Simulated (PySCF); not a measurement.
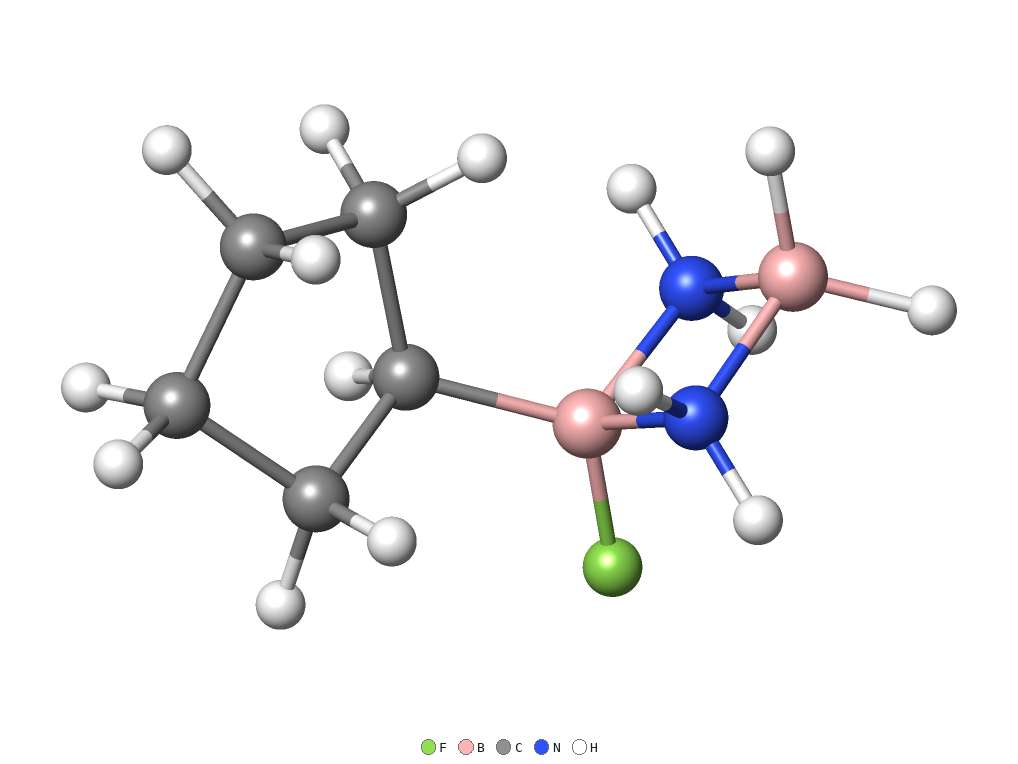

Source: calculation with PySCF.

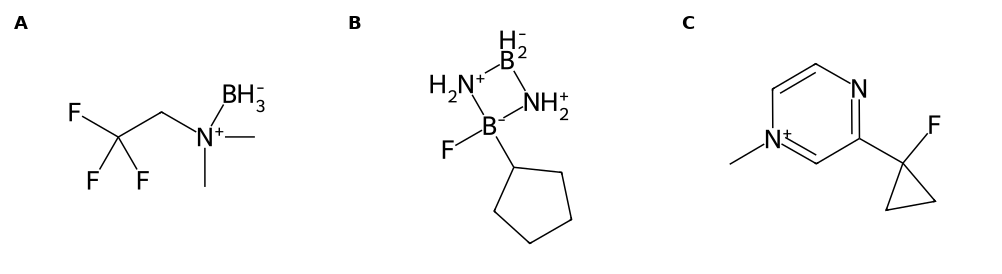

The first picture shows one of the molecules drawn in the second. Which?

B, `F[B-]1(C2CCCC2)[NH2+][BH2-][NH2+]1`.

Timing: 3 timed runs behind this (inputs of 20 to 25 atoms) took 3.4 to 4.6 min of wall time each, on one thread (processor not recorded).
